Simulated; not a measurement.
A series of calculations on SiNH$_{5}$

## 1. Relaxation

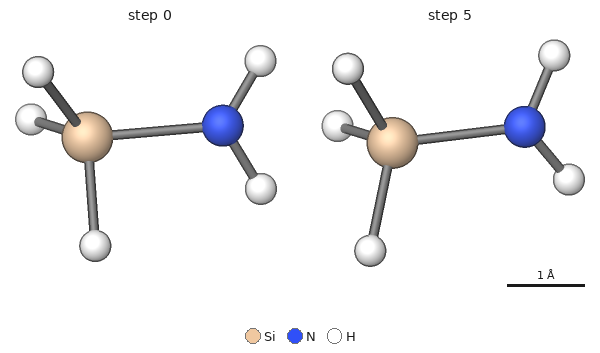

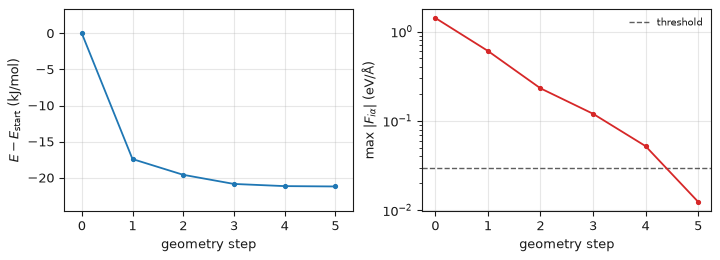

First and last geometry of a relaxation of SiNH₅, with the history of the run. A ball-and-stick model, seen face on.

The run was meant to prepare an end point of a later path (reaction) calculation, from a guessed geometry; whether the relaxed structure still is that end point isn't judged here.

Computed with an electronic-structure code, RKS PBE0/def2-SVP. Set-up: no spin polarisation; force threshold 0.03 eV/Å; at most 50 steps.

Q: Did the run converge, and what did it change?

A: It converged. Over 5 geometry steps the energy falls by 21.2 kJ/mol. Largest force component: 1.4 eV/Å at the start, 0.012 eV/Å at the end. An H atom moves most after the best rigid fit: 0.34 Å. By element the largest moves are H 0.34 Å, Si 0.10 Å, N 0.04 Å. Some distances before and after: H–Si 1.458 → 1.494 Å, N–Si 1.769 → 1.733 Å, H–Si 1.499 → 1.504 Å. Bond angles that change, for instance: N–Si–H 90.5° → 107.9°, H–Si–H 112.9° → 107.0°, Si–N–H 114.4° → 118.9°.

| step | E − E(0), kJ/mol | largest force component, eV/Å |
| --- | --- | --- |
| 0 | 0.00 | 1.4210 |
| 1 | -17.41 | 0.6076 |
| 2 | -19.59 | 0.2318 |
| 3 | -20.86 | 0.1203 |
| 4 | -21.16 | 0.0522 |
| 5 | -21.20 | 0.0124 |

## 2. Relaxation

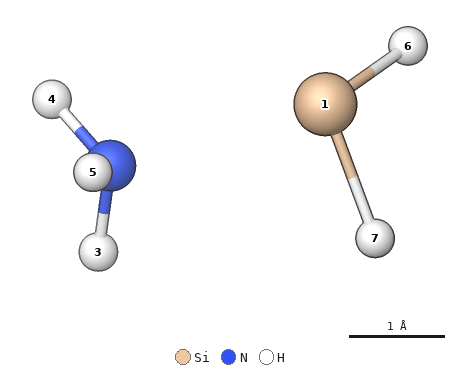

Starting structure of SiNH$_{5}$. Style: ball-and-stick. Shown at a tilt.

The run was meant to prepare an end point of a later path (reaction) calculation, from a guessed geometry; whether the relaxed structure still is that end point isn't judged here.

Theory: RKS PBE0/def2-SVP.

Input file:
```yaml
crystal:
  periodic: [false, false, false]
  atoms:
    - { symbol: Si, position_ang: [-0.093254, 0.1795, -0.920162] }
    - { symbol: "N", position_ang: [1.255694, -0.007301, 1.734712] }
    - { symbol: H, position_ang: [1.023123, -0.705153, 2.43181] }
    - { symbol: H, position_ang: [1.85201, 0.71912, 2.114573] }
    - { symbol: H, position_ang: [1.731122, -0.455838, 0.9328] }
    - { symbol: H, position_ang: [-1.101754, 1.237349, -0.46551] }
    - { symbol: H, position_ang: [-0.993341, -0.967677, -0.442223] }
basis:
  gaussian: { orbitals: def2-SVP }
hamiltonian:
  xc: pbe0
relax:
  f_tol: 0.03
  max_steps: 50
```

Run as
```bash
dft run input.yaml --threads 1 --pin off --max-ram 2048MiB --backend cpu --events-out ev --progress --plain --runs-dir out
```

Question: Predict the outcome.

Answer: Over 7 geometry steps the energy falls by 104.8 kJ/mol. The largest force component goes from 1.6 to 0.011 eV/Å. H3 moves most after the best rigid fit: 0.79 Å. By element the largest moves are H 0.79 Å, N 0.50 Å, Si 0.48 Å. Near-neighbour distances that change, for instance: Si1–N2 2.984 → 2.061 Å, N2–H5 1.035 → 1.021 Å, N2–H3 1.013 → 1.020 Å, Si1–H6 1.531 → 1.537 Å. New bonds form, among them: Si1–N2 (2.98 → 2.06 Å). Among the angles between lasting bonds that change: H3–N2–H4 111.8° → 107.9°, H4–N2–H5 109.3° → 107.1°.

The structure at the end:

```xyz
7

Si    0.1613    0.2956   -0.5326
N     1.1103   -0.0503    1.2633
H     0.4704   -0.3390    2.0038
H     1.5933    0.7927    1.5761
H     1.8166   -0.7791    1.1560
H    -0.8869    1.1082    0.2439
H    -0.5915   -1.0280   -0.3244
```

The end point in the same view:

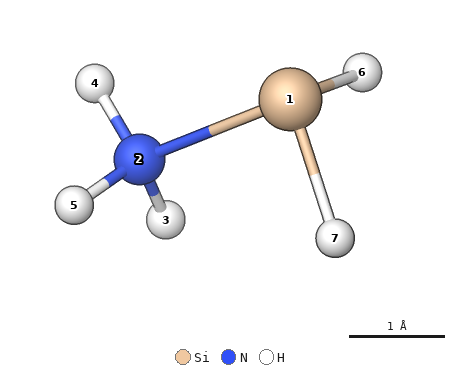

Limits of the set-up: the start holds two separate molecules, 2.7 Å apart at their closest, whose relative position is a soft coordinate and is computed without a dispersion correction.

## 3. Path

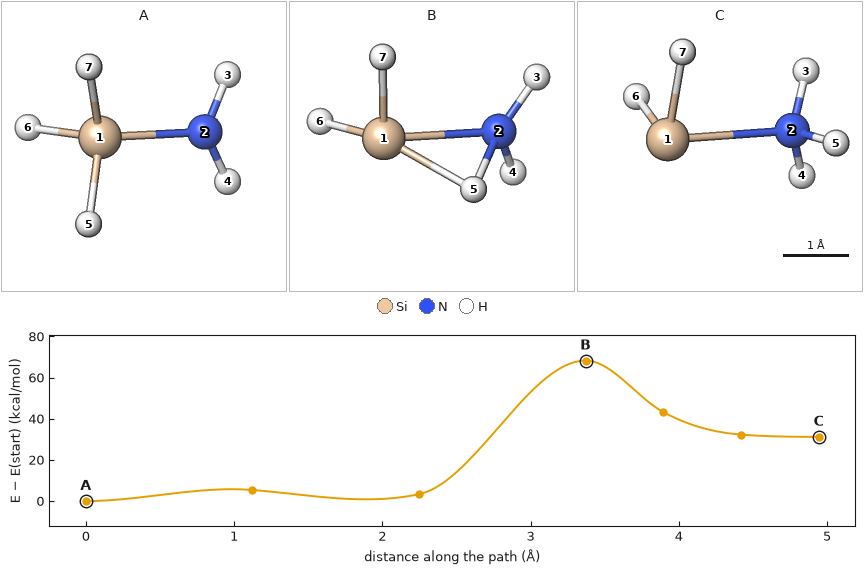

NEB run on SiNH5. Images are numbered from 0 (start) to 6 (end). Frames A to C are images 0, 3, 6. Style: ball-and-stick. Shown at a tilt.

These are results of an electronic-structure code, RKS PBE0/def2-SVP, not measurements. Run with 5 movable images; climbing image; force threshold 0.03 eV/Å; iteration limit 60; starting path through a guess of the saddle point.

**Describe the mechanism and the energy profile.**

The path has more than one stage, and so few images may leave a stage unresolved. Breaking: Si1–H5 (1.49 → 1.62 at the top → 2.60 Å). Forming: N2–H5 (2.61 → 1.38 at the top → 1.02 Å). The highest point, image 3, lies 68.3 kcal/mol above the start and 37.1 kcal/mol above the end; the end is at +31.2 kcal/mol relative to the start. The profile has 2 maxima (images 1, 3) with a dip at image 2 (+3.3 kcal/mol), so the process runs in steps. The band converged in 18 iterations. The largest component of the band force went from 5.2 to 0.029 eV/Å. The climbing image converged on the top of the path. Its vibrational analysis gives one imaginary mode (1523i cm⁻¹), as a transition state must have.

Wall time of the runs: PBE0/def2-SVP relaxation (2 runs, 7 atoms), 3.8 to 5.2 s each; PBE0/def2-SVP vibrational analysis, 17 s; PBE0/def2-SVP path search (7 atoms), 50 s. They ran on one thread of AMD EPYC 9R45 (Zen 5). The times give a sense of scale, and aren't a controlled comparison. The hosts were shared with other jobs. The program was a development build.
